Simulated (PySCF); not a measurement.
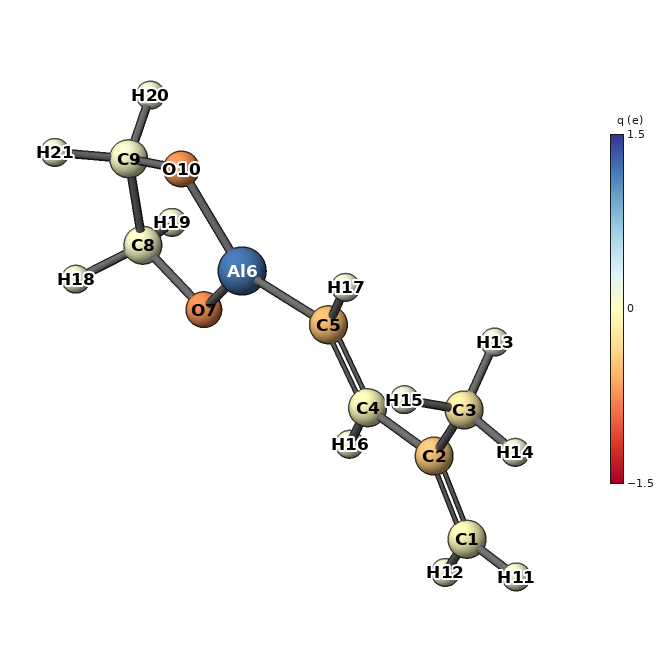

Atoms are coloured by their Mulliken charges. The computed structure is the end point of a GFN2-xTB optimisation. No frequency run is at hand to confirm it as a minimum. Properties computed with PBE0/pcSseg-1, gas phase (PySCF 2.14.0).

Give the Mulliken charges atom by atom.

```tsv
atom	value (e)
C1	−0.04
C2	−0.42
C3	−0.15
C4	−0.03
C5	−0.48
Al6	1.17
O7	−0.71
C8	0.06
C9	0.06
O10	−0.70
H11	0.11
H12	0.11
H13	0.14
H14	0.12
H15	0.14
H16	0.09
H17	0.12
H18	0.11
H19	0.11
H20	0.11
H21	0.11
```

Mulliken values depend strongly on the basis set and can even reverse the polarity of a bond. The geometry is semi-empirical. Around Al such bond lengths and angles can be off by a tenth of an ångström or more and by several degrees, and values that hang on the shape move with them.

Timing: the PBE0/pcSseg-1 NMR shielding run behind this (21 atoms in its input) needed 57 s of wall time on one thread of Arm Neoverse V1, with a peak memory of 0.97 GiB. The host was shared with other jobs, which can slow a run.
